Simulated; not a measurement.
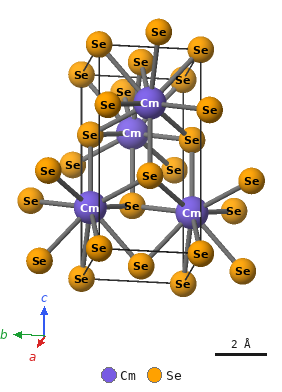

A crystal of CmSe2 (built on the UAs2 type), before the relaxation. A ball-and-stick model of the cell of the calculation, seen from a free direction.

Computed with DFT PBE+U, scalar-relativistic, plane waves, PAW.

The input:
```yaml
crystal:
  lattice:
    - [4.1260028758, 0.0, 0.0]
    - [0.0, 4.1260028758, 0.0]
    - [0.0, 0.0, 8.5424509453]
  atoms:
    - { symbol: Cm, position: [0.5, 0.0, 0.2746795846], spin: 7.49 }
    - { symbol: Cm, position: [0.0, 0.5, 0.7253204154], spin: 7.49 }
    - { symbol: Se, position: [0.5, 0.0, 0.6306770881] }
    - { symbol: Se, position: [0.0, 0.5, 0.3693229119] }
    - { symbol: Se, position: [0.0, 0.0, 0.0] }
    - { symbol: Se, position: [0.5, 0.5, 0.0] }
basis:
  ecutwfc: 420
  ecutrho_ratio: 4
kpoints:
  mp_grid: { grid: [6, 6, 4] }
hamiltonian:
  xc: pbe
  hubbard: { sites: [{ species: Cm, l: f, u_eff: 2.0 }] }
scf:
  occupations: { method: gaussian, width: 0.05 }
  lower_state_search: "off"
output:
  forces: true
  stress: true
  eigenvalues: true
  populations: true
magnetization:
  spin_polarized: true
relax:
  f_tol: 0.01
  max_steps: 40
  cell: { stress_tol: 0.1, fix: [volume] }
checkpoint:
  read: start.run
  write: ck
  compress: false
  write_wavefunctions: false
  write_every: 100000
```

Command:
```bash
dft run input.yaml --threads 4 --pin off --max-ram 8192MiB --backend cpu --events-out ev --progress --plain --runs-dir out
```

Q: Predict the outcome.

A: The largest moves relative to the cell, 0.007 Å, are those of Se3 and Se4. Se3 goes along +c. By element the largest moves are Se 0.007 Å, Cm 0.004 Å. The drawn cell changes at constant volume: a = b 4.126 → 4.138 Å (+0.3 %), c 8.542 → 8.494 Å (−0.6 %). Among the contacts that change: Cm1–Se5 3.124 → 3.115 Å, Cm1–Se3 3.041 → 3.035 Å, Cm1–Se4 3.027 → 3.033 Å. The space group stays P4/nmm (No. 129). Over 3 accepted moves (4 points after the start) the energy falls by 0.4 meV per atom. The largest force component goes from 0.065 to 0.001 eV/Å. The pressure goes from 0.05 to 0.02 GPa. The SCF was repeated once at an unchanged geometry on a basis and grid sized afresh for the cell, which shifted the energy by less than 0.05 meV per atom at most. The run may lie on a higher electronic state than the lowest, so the end point isn't shown to be the ground-state structure. Cost: 49 s on 4 threads of Arm Neoverse V2, on a shared host, peak memory 0.98 GiB.

The structure at the end:

```
Cm Se
1.0
     4.13782    0.00000    0.00000
     0.00000    4.13782    0.00000
     0.00000    0.00000    8.49372
Cm Se
2 4
Direct
  0.50000 0.00000 0.27422
  0.00000 0.50000 0.72578
  0.50000 0.00000 0.63152
  0.00000 0.50000 0.36848
  0.00000 0.00000 0.00000
  0.50000 0.50000 0.00000
```
